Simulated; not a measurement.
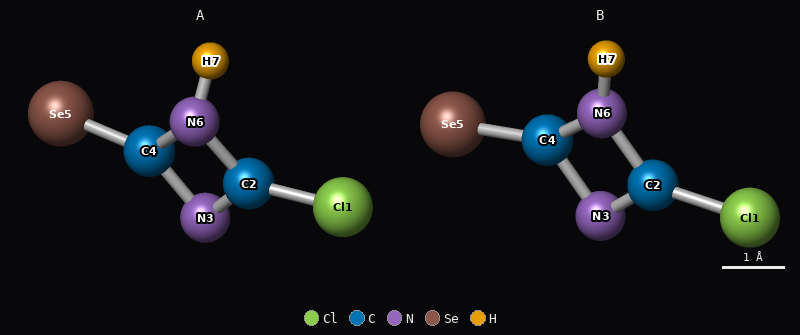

Two geometries of C2HClN2Se, drawn at one scale. One is the start of a relaxation, the other its converged end. A ball-and-stick model, seen at a tilt.

Theory: RKS r2SCAN-D4/def2-SVP. (no spin polarisation; force threshold 0.02 eV/Å; at most 50 steps)

### Which of the two is the end point?

Structure A is the relaxed one. The run prepares an end point of a later path (hydrogen shift) calculation, from a guessed geometry. N6 moves most after the best rigid fit: 0.30 Å. Largest moves by element: N 0.30 Å, H 0.24 Å, Se 0.23 Å, Cl 0.21 Å, C 0.18 Å. Some distances before and after: Cl1–C2 1.786 → 1.686 Å, C4–N6 1.357 → 1.450 Å, N3–C4 1.504 → 1.425 Å, N6–H7 1.070 → 1.022 Å. Bond angles that change, for instance: Se5–C4–N6 148.1° → 131.8°, N3–C4–Se5 123.4° → 134.5°, C4–N6–H7 134.2° → 123.2°. The energy falls by 0.825 eV in 11 accepted moves (13 points after the start). The largest force component goes from 4.2 to 0.011 eV/Å. The line search rejected the trial steps at points 2, 9 of the run. Cost: 59 s on 2 threads of Arm Neoverse V2, with other jobs on the host, peak memory 0.18 GiB.
